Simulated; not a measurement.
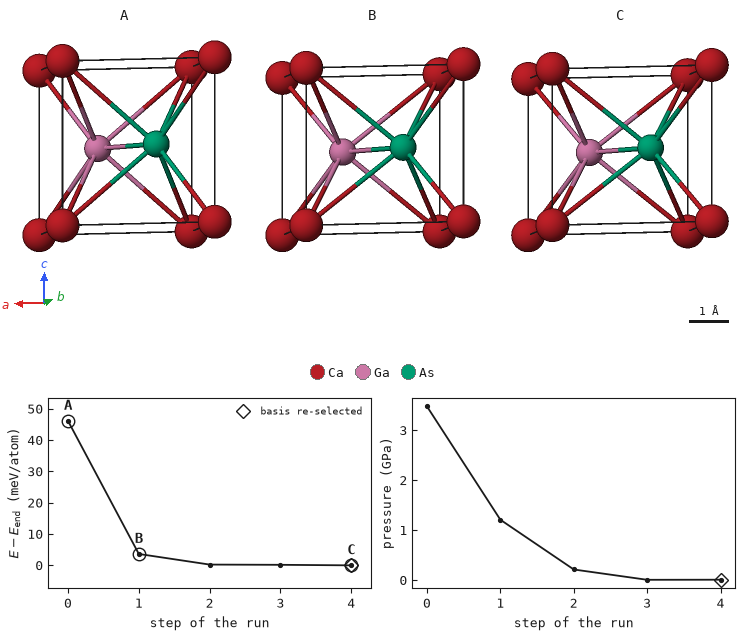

Frames of a relaxation of solid CaGaAs (a generated structure, set up in P-6m2), marked on the history of the run. Style: ball-and-stick. Shown: the cell of the calculation, from a free direction.

Level of theory: DFT PBE, scalar-relativistic, plane waves, PAW. (plane-wave cutoff 420 eV; k-point mesh 12 × 12 × 12; occupations gaussian; smearing width 0.1 eV; no spin polarisation; cell and atoms relaxed; force threshold 0.01 eV/Å; at most 80 steps)

### What happens along the run?

Over 3 accepted moves (4 points after the start) the energy falls by 46.2 meV per atom. All forces vanish by symmetry, so only the cell relaxes. Pressure: 3.48 GPa at the start and 0.01 GPa at the end. The SCF was repeated once at an unchanged geometry on a basis and grid sized afresh for the cell, which shifted the energy by 0.2 meV per atom at most. No atom moves by more than 0.005 Å relative to the cell. Cell: a = b 4.280 → 4.481 Å (+4.7 %), c 4.299 → 4.086 Å (−5.0 %). Volume +4.2 %. Some distances before and after: As–Ga 2.471 → 2.587 Å, As–Ca 3.275 → 3.297 Å, Ca–Ga 3.275 → 3.297 Å. The space group stays P-6m2 (No. 187). Energy changes below include the shifts from bases selected anew. From step 0 to 1: volume +2.1 %, energy −42.5 meV per atom. From step 1 to 4: volume +2.1 %, energy −3.6 meV per atom.

The PBE cell relaxation behind this (3 atoms in its input) needed 4.1 min of wall time on one thread of Arm Neoverse N1, with a peak memory of 0.55 GiB. Command: `dft run input.yaml --threads 1 --pin off --max-ram 2048MiB --backend cpu --events-out ev --progress --plain --runs-dir out`. The host was shared, so the time is rough. The program was a development build.
